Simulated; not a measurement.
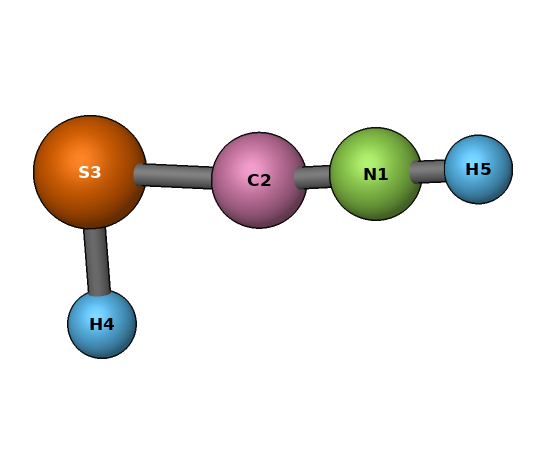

The questions are on Mulliken charges. State: charge +1, singlet. Computed geometry: PBE-D4/def2-SVP optimisation. No frequency run is at hand to confirm it as a minimum. Level of theory: RKS PBE-D4/def2-SVP.

Question: Which atom carries the highest charge (most positive or least negative)?

Answer: S3 (0.30 e).

Question: And the lowest?

Answer: C2 (0.07 e).

List the Mulliken charges.

```json
{"atom": "N1", "value (e)": "0.17"}
{"atom": "C2", "value (e)": "0.07"}
{"atom": "S3", "value (e)": "0.30"}
{"atom": "H4", "value (e)": "0.20"}
{"atom": "H5", "value (e)": "0.25"}
```

Mulliken values depend strongly on the basis set and can even reverse the polarity of a bond.

The run behind this (5 atoms in its input) needed 11 s (wall time) on 2 threads of Arm Neoverse V2. The host was shared, so the time is rough. The program was a development build.
